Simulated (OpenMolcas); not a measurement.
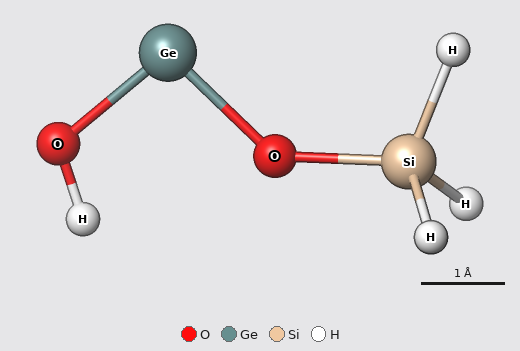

*The input geometry (ball-and-stick view, seen at a tilt). Sticks mark near contacts.*

Bond lengths as drawn: Ge–O 1.77 to 1.80 Å, H–O 0.96 Å, H–Si 1.49 Å and O–Si 1.64 Å.

## Excited-state calculation, with input and output: GeSiH$_{4}$O$_{2}$ (part 1 of 3)

The run: excited-state calculation of GeSiH$_{4}$O$_{2}$. Method and program: CASPT2/ANO-RCC-VDZP, DKH2 (OpenMolcas 26.06).

Some settings of this run were made unusual or wrong on purpose. The geometry comes from this level: PBE0-D4/def2-TZVP.

The program's output:
```
--- Start Module: gateway ---

                                              &GATEWAY

                       available to each process: 1.9 GB of memory, 1 thread

++    Symmetry information:
      ---------------------

                    Character Table for C1

                             E
                    a        1  x, y, xy, Rz, z, xz, Ry, yz, Rx, I
--

++    Basis set information:
      ----------------------

      Basis set label: O.ANO-RCC...3S2P1D.

      Electronic valence basis set:
      ------------------
      Associated Effective Charge   8.000000 au
      Associated Actual Charge      8.000000 au
      Nuclear Model: Point charge

      Shell  nPrim  nBasis  Cartesian Spherical Contaminant
         s      14       3        X
         p       9       2        X
         d       4       1                 X

      Basis set label: GE.ANO-RCC...5S4P2D.

      Electronic valence basis set:
      ------------------
      Associated Effective Charge  32.000000 au
      Associated Actual Charge     32.000000 au
      Nuclear Model: Point charge

      Shell  nPrim  nBasis  Cartesian Spherical Contaminant
         s      20       5        X
         p      17       4        X
         d      11       2                 X

      Basis set label: O.ANO-RCC...3S2P1D.

      Electronic valence basis set:
      ------------------
      Associated Effective Charge   8.000000 au
      Associated Actual Charge      8.000000 au
      Nuclear Model: Point charge

      Shell  nPrim  nBasis  Cartesian Spherical Contaminant
         s      14       3        X
         p       9       2        X
         d       4       1                 X

      Basis set label: SI.ANO-RCC...4S3P1D.

      Electronic valence basis set:
      ------------------
      Associated Effective Charge  14.000000 au
      Associated Actual Charge     14.000000 au
      Nuclear Model: Point charge

      Shell  nPrim  nBasis  Cartesian Spherical Contaminant
         s      17       4        X
         p      12       3        X
         d       5       1                 X

      Basis set label: H.ANO-RCC...2S1P.

      Electronic valence basis set:
      ------------------
      Associated Effective Charge   1.000000 au
      Associated Actual Charge      1.000000 au
      Nuclear Model: Point charge

      Shell  nPrim  nBasis  Cartesian Spherical Contaminant
         s       8       2        X
         p       4       1        X
--

++    Molecular structure info:
      -------------------------

                    ************************************************
                    **** Cartesian Coordinates / bohr, angstrom ****
                    ************************************************

     Center  Label                x              y              z                     x              y              z
        1      O1               0.000000       0.000000       0.000000              0.000000       0.000000       0.000000
        2      GE2              0.000000       0.000000       3.353172              0.000000       0.000000       1.774422
        3      O3               3.380493       0.000000       3.724815              1.788880       0.000000       1.971087
        4      SI4              5.428810       0.001829       6.050579              2.872802       0.000968       3.201828
        5      H5               1.683169       0.000283      -0.697201              0.890695       0.000150      -0.368943
        6      H6               7.051197       2.286635       5.874425              3.731333       1.210035       3.108612
        7      H7               4.116192       0.010530       8.541983              2.178195       0.005572       4.520223
        8      H8               7.042566      -2.289678       5.885975              3.726766      -1.211646       3.114724

                    ***************************************
                    *    InterNuclear Distances / bohr    *
                    ***************************************

               1 O1            2 GE2           3 O3            4 SI4           5 H5            6 H6
    1 O1       0.000000
    2 GE2      3.353172        0.000000
    3 O3       5.030107        3.400861        0.000000
    4 SI4      8.129052        6.062012        3.099158        0.000000
    5 H5       1.821853        4.386181        4.736574        7.717666        0.000000
    6 H6       9.458168        7.829738        4.829450        2.807759        8.788026        0.000000
    7 H7       9.482016        6.623210        4.873035        2.816049        9.554173        4.572830
    8 H8       9.459655        7.826587        4.829495        2.807545        8.792342        4.576336

               7 H7            8 H8
    7 H7       0.000000
    8 H8       4.572636        0.000000

                    *******************************************
                    *    InterNuclear Distances / angstrom    *
                    *******************************************

               1 O1            2 GE2           3 O3            4 SI4           5 H5            6 H6
    1 O1       0.000000
    2 GE2      1.774422        0.000000
    3 O3       2.661818        1.799658        0.000000
    4 SI4      4.301709        3.207878        1.640004        0.000000
    5 H5       0.964083        2.321067        2.506487        4.084013        0.000000
    6 H6       5.005047        4.143319        2.555635        1.485802        4.650423        0.000000
    7 H7       5.017667        3.504852        2.578699        1.490189        5.055851        2.419837
    8 H8       5.005834        4.141651        2.555659        1.485689        4.652707        2.421693

               7 H7            8 H8
    7 H7       0.000000
    8 H8       2.419735        0.000000

                    **************************************
                    *    Valence Bond Angles / degree    *
                    **************************************
                          Atom centers                 Phi
                      6 H6       4 SI4      7 H7       108.80
                      6 H6       4 SI4      8 H8       109.17
                      7 H7       4 SI4      8 H8       108.80
--

            Nuclear Potential Energy            339.78265210 au

--- Stop Module: gateway /rc=_RC_ALL_IS_WELL_ ---
--- Module gateway spent 4 seconds ---

--- Start Module: seward ---

                                              &SEWARD

                       available to each process: 1.9 GB of memory, 1 thread

               SEWARD will generate:
                  Multipole Moment integrals up to order  2
                  Kinetic Energy integrals
                  Nuclear Attraction integrals (point charge)
                  One-Electron Hamiltonian integrals
                  Velocity integrals
                  Relativistic Douglas-Kroll-Hess integrals:
                    - Parametrization         : EXP
                    - DKH order of Hamiltonian: 2
                    - DKH order of Properties : 0
                         - multipole moment operators
                         - electric potential operators
                         - contact operators
                  Orbital angular momentum around (  1.6386   0.0004   3.5998 )
                  Velocity quadrupole around (  1.6386   0.0004   3.5998 )
                  Atomic mean-field integrals
                  RI decomposed two-electron repulsion integrals stored Cholesky style
                   - acCD auxiliary basis
                   - CD Threshold:   1.00E-04

                   Integrals are discarded if absolute value <: 1.00E-14
                   Integral cutoff threshold is set to       <: 1.00E-16

            Nuclear Potential Energy            339.78265210 au

      Basis set specifications :
      Symmetry species         a
      Basis functions           93

--- Stop Module: seward /rc=_RC_ALL_IS_WELL_ ---
--- Module seward spent 4 seconds ---

--- Start Module: rasscf ---

                                              &RASSCF

                       available to each process: 1.9 GB of memory, 1 thread

      Header of the ONEINT file:
      --------------------------

      OrdInt status: non-squared

      Cartesian coordinates in angstrom:
      -----------------------------------------------------
      No.  Label        X            Y            Z
      -----------------------------------------------------
       1   O1         0.00000000   0.00000000   0.00000000
       2   GE2        0.00000000   0.00000000   1.77442200
       3   O3         1.78888004   0.00000000   1.97108699
       4   SI4        2.87280238   0.00096789   3.20182845
       5   H5         0.89069467   0.00014970  -0.36894310
       6   H6         3.73133288   1.21003513   3.10861172
       7   H7         2.17819524   0.00557207   4.52022254
       8   H8         3.72676565  -1.21164553   3.11472376
      -----------------------------------------------------
      Nuclear repulsion energy =  339.78265210

++    Wave function specifications:
      -----------------------------

      Number of closed shell electrons          62
      Number of electrons in active shells       4
      Max number of holes in RAS1 space          0
      Max nr of electrons in RAS3 space          0
      Number of inactive orbitals               31
      Number of active orbitals                  4
      Number of secondary orbitals              58
      Spin quantum number                      0.0
      State symmetry                             1
--

++    Orbital specifications:
      -----------------------

      Symmetry species                           1
                                                 a
      Frozen orbitals                            0
      Inactive orbitals                         31
      Active orbitals                            4
      RAS1 orbitals                              0
      RAS2 orbitals                              4
      RAS3 orbitals                              0
      Secondary orbitals                        58
      Deleted orbitals                           0
      Number of basis functions                 93
--

++    CI expansion specifications:
      ----------------------------

      Number of CSFs                            20
      Number of spin combinations               21
      Number of determinants                    36
      Number of root(s) required                 3
      Root chosen for geometry opt.              3
      CI roots used                              1     2     3
      weights                                0.333 0.333 0.333
      highest root included in the CI            3
      max. size of the explicit Hamiltonian     20
--

++    Optimization specifications:
      ----------------------------

      RASSCF algorithm: LK RI/DF
      Maximum number of macro iterations       200
      Maximum number of SX iterations          100
      Threshold for RASSCF energy            1.000E-08
      Threshold for max MO rotation          1.000E-01
      Threshold for max BLB element          1.000E-04
      Level shift parameter                  5.000E-01
      Make Quasi-Newton update
--

      The MO-coefficients are taken from the file:
      step2.RasOrb
      Title: RASSCF average (pseudo-natural) orbitals

      Total molecular charge    0.00

      ************************************************************************************************************************
      *                                            Wave function control section                                             *
      ************************************************************************************************************************

                                         RASSCF iterations: Energy and convergence statistics
                                         ----------------------------------------------------

          iter iter root      energy       change     param      element    value   shift minimum  type update hh:mm:ss
 Nr of preliminary CI iterations:   1
      Total energies have been shifted. Add                -2000.00 au
        1   1    4    0  -538.73267944    0.00E+00  -2.18E-05   33  38 1 -4.47E-06   0.37   0.00    SX    NO    0:00:00
        2   1    4    0  -538.73267944   -2.50E-10  -1.76E-05   33  38 1 -2.31E-06   0.37   0.00    SX    NO    0:00:00
        3   1    4    0  -538.73267944   -3.39E-10  -1.34E-05   31  38 1  1.33E-06   0.37   0.00    SX    NO    0:00:00
        4   1    3    0  -538.73267944   -6.55E-11  -9.85E-06   31  38 1  8.90E-07   0.37   0.00    SX    NO    0:00:00
      Convergence after  4 iterations
        5   1    3    0  -538.73267945   -2.91E-11  -9.85E-06   31  38 1  5.99E-07   0.37   0.00    SX    NO    0:00:00

      ************************************************************************************************************************
                                                      Wave function printout:
                       occupation of active orbitals, and spin coupling of open shells (u,d: Spin up or down)
      ************************************************************************************************************************

      Note: transformation to natural orbitals
      has been made, which may change the order of the CSFs.

      printout of CI-coefficients larger than  0.05 for root  1
      energy=   -2538.879819
      conf/sym  1111     Coeff  Weight
             1  2200  -0.94658 0.89601
             3  2u0d   0.17024 0.02898
             4  u2d0   0.25330 0.06416
             8  2002   0.07972 0.00636

      printout of CI-coefficients larger than  0.05 for root  2
      energy=   -2538.677561
      conf/sym  1111     Coeff  Weight
             2  2ud0   0.99468 0.98939
             7  20ud   0.10049 0.01010

      printout of CI-coefficients larger than  0.05 for root  3
      energy=   -2538.640659
      conf/sym  1111     Coeff  Weight
             1  2200  -0.22799 0.05198
             3  2u0d   0.17873 0.03194
             4  u2d0  -0.94822 0.89911
            10  udud  -0.07562 0.00572
            15  uudd   0.08379 0.00702

      Natural orbitals and occupation numbers for root  1
      sym 1:   1.984841   1.972201   0.015437   0.027521

      Natural orbitals and occupation numbers for root  2
      sym 1:   1.999284   0.999990   1.000193   0.000532

      Natural orbitals and occupation numbers for root  3
      sym 1:   1.325827   1.952929   0.674193   0.047052
```

The OpenMolcas run behind this (8 atoms in its input) took 19 s of wall time on one thread of AMD EPYC 7R43 (Zen 3). The command was `pymolcas step10.inp > step10.log`. The host was shared with other jobs.
